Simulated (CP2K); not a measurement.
**BH2Br (SMILES BBr): MNDO**

What is the vertical ionisation energy of BH2Br at MNDO? 

Program for the calculation: CP2K 2026.2.

1 further run of the same task is left out (set aside as unsound or not needed).

**1. The system as given**

BH2Br: 4 atoms, total charge 0, spin state singlet. SMILES: `BBr`. The shape is that of a PBE0-D4/def2-TZVP optimisation.

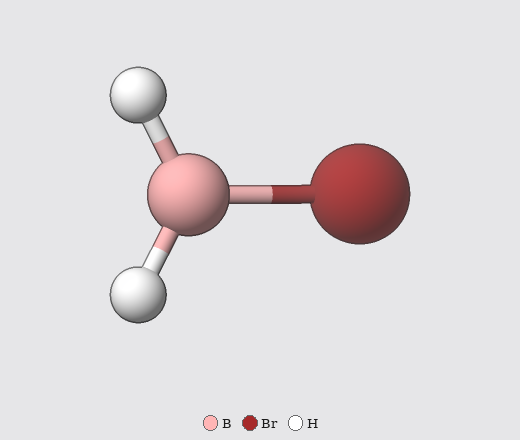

Viewed from a chosen angle; boron pink, bromine red, hydrogen white.

**2. A single-point energy at MNDO**

File molecule.xyz:

```xyz
4

B     -0.153900     0.025000    -0.096900
Br     1.470100    -0.363400     0.790800
H     -1.111200    -0.617300     0.191700
H     -0.149500     0.895400    -0.905900
```

File job.inp:

```
&global
    project_name job
    run_type ENERGY
    print_level MEDIUM
&end global
&force_eval
    method QUICKSTEP
    &dft
        ! Quickstep
        &qs
            method MNDO
            eps_default 1.0E-10
            &se
                &coulomb
                    cutoff [angstrom] 50
                    rc_range [angstrom] 0
                &end coulomb
                &exchange
                    cutoff [angstrom] 50
                    rc_range [angstrom] 0
                &end exchange
            &end se
        &end qs
        ! no periodic images
        &poisson
            periodic NONE
            poisson_solver ANALYTIC
        &end poisson
        ! self-consistent field
        &scf
            scf_guess ATOMIC
            eps_scf 1.0E-06
            max_scf 100
            added_mos 8
            &diagonalization
                algorithm STANDARD
            &end diagonalization
            &mixing
                method DIRECT_P_MIXING
                alpha 0.4
            &end mixing
        &end scf
        &print
            &moments
                periodic F
                reference COM
                max_moment 1
            &end moments
            &mo ON
                energies T
                occupation_numbers T
                ndigits 6
                &each
                    qs_scf 0
                &end each
                add_last NUMERIC
            &end mo
            &hirshfeld OFF
            &end hirshfeld
        &end print
    &end dft
    ! atoms, cell and kinds
    &subsys
        &cell
            abc 18.6 17.5 17.7
            periodic NONE
        &end cell
        &topology
            coord_file_name molecule.xyz
            coord_file_format XYZ
            &center_coordinates
            &end center_coordinates
        &end topology
    &end subsys
&end force_eval
```

Launch:

```
$ OMP_NUM_THREADS=1 cp2k.psmp -i job.inp -o job.out
```

Standard output:

```text
CP2K| version string:                                       CP2K version 2026.2
[...]
 GLOBAL| Method name                                                        CP2K
[...]
 GLOBAL| Run type                                                         ENERGY
[...]
 *** WARNING in qs_environment.F:2210 :: More added MOs requested than     ***
 *** available. The full set of unoccupied MOs will be used. Use           ***
 *** 'ADDED_MOS -1' to always use all available MOs and to get rid of this ***
[...]
                             - Atoms:                                          4
[...]
                             - Spherical basis functions:                     10
[...]
 Number of electrons:                                                         12
[...]
     1 P_Mix/Diag. 0.40E+00    0.0     0.63181643       -14.4015377892 -1.44E+01
[...]
    16 DIIS/Diag.  0.29E-06    0.0     0.00000090       -16.4105407108 -6.55E-12
  *** SCF run converged in    16 steps ***
  Core-core repulsion energy [eV]:                            273.64459612060011
  Core Hamiltonian energy [eV]:                              -720.23800953256989
  Two-electron integral energy [eV]:                            0.07978167195399
  Electronic energy [eV]:                                    -720.19811869659293
  Total energy [eV]:                                         -446.55352257599287
  Atomic reference energy [eV]:                               446.37252051469221
  Heat of formation [kcal/mol]:                                -4.17400702300255
[...]
 SE_DIPOLE| Moment [Debye]          0.86251774      -0.20614147       0.47177680
 SE_DIPOLE| Derivative [a.u.]       0.00000000       0.00000000       0.00000000
 ENERGY| Total FORCE_EVAL ( QS ) energy [hartree]            -16.410540710828293
[...]
```

Wall time 1 s (1 thread of Intel Xeon 6975P-C (Granite Rapids), shared host); peak memory 0.19 GiB.

**3. The doublet cation**

molecule.xyz is that of step 2.

File run.inp:

```
&GLOBAL
   PROJECT_NAME run
   RUN_TYPE ENERGY
   PRINT_LEVEL MEDIUM
&END GLOBAL

&FORCE_EVAL
   METHOD QS
   &DFT
      CHARGE 1
      MULTIPLICITY 2
      LSD T
      &QS
         METHOD MNDO
         EPS_DEFAULT 1.0E-10
         &SE
            &COULOMB
               CUTOFF [angstrom] 50
               RC_RANGE [angstrom] 0
            &END COULOMB
            &EXCHANGE
               CUTOFF [angstrom] 50
               RC_RANGE [angstrom] 0
            &END EXCHANGE
         &END SE
      &END QS
      # no periodic images
      &POISSON
         PERIODIC NONE
         POISSON_SOLVER ANALYTIC
      &END POISSON
      &SCF
         SCF_GUESS ATOMIC
         EPS_SCF 1.0E-06
         MAX_SCF 100
         ADDED_MOS 8
         &DIAGONALIZATION
            ALGORITHM STANDARD
         &END DIAGONALIZATION
         &MIXING
            METHOD DIRECT_P_MIXING
            ALPHA 0.4
         &END MIXING
      &END SCF
      # extra output
      &PRINT
         &MOMENTS
            PERIODIC F
            REFERENCE COM
            MAX_MOMENT 1
         &END MOMENTS
         &MO ON
            ENERGIES T
            OCCUPATION_NUMBERS T
            NDIGITS 6
            &EACH
               QS_SCF 0
            &END EACH
            ADD_LAST NUMERIC
         &END MO
         &HIRSHFELD OFF
         &END HIRSHFELD
      &END PRINT
   &END DFT
   &SUBSYS
      &CELL
         ABC 18.6 17.5 17.7
         PERIODIC NONE
      &END CELL
      &TOPOLOGY
         COORD_FILE_NAME molecule.xyz
         COORD_FILE_FORMAT XYZ
         &CENTER_COORDINATES
         &END CENTER_COORDINATES
      &END TOPOLOGY
   &END SUBSYS
&END FORCE_EVAL
```

Launch:

```
$ OMP_NUM_THREADS=1 cp2k.psmp -i run.inp > run.out 2>&1
```

Standard output:

```text
CP2K| version string:                                       CP2K version 2026.2
[...]
 GLOBAL| Method name                                                        CP2K
[...]
 GLOBAL| Run type                                                         ENERGY
[...]
 *** WARNING in qs_environment.F:2191 :: More ADDED_MOs requested for beta ***
 *** spin than available.                                                  ***
 *** WARNING in qs_environment.F:2210 :: More added MOs requested than     ***
 *** available. The full set of unoccupied MOs will be used. Use           ***
 *** 'ADDED_MOS -1' to always use all available MOs and to get rid of this ***
[...]
                             - Atoms:                                          4
[...]
                             - Spherical basis functions:                     10
[...]
 Number of electrons:                                                          6
[...]
     1 P_Mix/Diag. 0.40E+00    0.0     0.36177228       -13.9318169534 -1.39E+01
[...]
    20 DIIS/Diag.  0.21E-06    0.0     0.00000036       -15.9965424963 -9.43E-12
  *** SCF run converged in    20 steps ***
  Core-core repulsion energy [eV]:                            273.64459612060011
  Core Hamiltonian energy [eV]:                              -664.20386451373577
  Two-electron integral energy [eV]:                          -89.45757970165599
  Electronic energy [eV]:                                    -708.93265436456386
  Total energy [eV]:                                         -435.28805824396369
  Atomic reference energy [eV]:                               446.37252051469221
  Heat of formation [kcal/mol]:                               255.61379263724766
[...]
 SE_DIPOLE| Moment [Debye]          2.60823086      -0.62363491       1.42576515
 SE_DIPOLE| Derivative [a.u.]       0.00000000       0.00000000       0.00000000
 ENERGY| Total FORCE_EVAL ( QS ) energy [hartree]            -15.996542496279021
[...]
```

Wall time 0.9 s (1 thread of Intel Xeon 6975P-C (Granite Rapids), shared host); peak memory 0.19 GiB.

**4. What came out**

Level: MNDO.

| quantity | value |
| --- | --- |
| singlet BH2Br: total energy | -16.41054 Eh |
| singlet BH2Br: dipole moment | 1.00 D |
| singlet BH2Br: HOMO energy | -11.54 eV |
| singlet BH2Br: LUMO energy | 0.13 eV |
| singlet BH2Br: HOMO–LUMO gap | 11.67 eV |
| singlet BH2Br: heat of formation | -4.2 kcal/mol |
| doublet cation: total energy | -15.99654 Eh |
| doublet cation: HOMO energy (highest over α and β) | -19.65 eV |
| doublet cation: LUMO energy (lowest over α and β) | -10.95 eV |
| doublet cation: heat of formation | 255.6 kcal/mol |
| vertical ionisation energy (to the doublet cation) | 11.265 eV |

The vertical ionisation energy comes to 11.27 eV (260 kcal/mol).
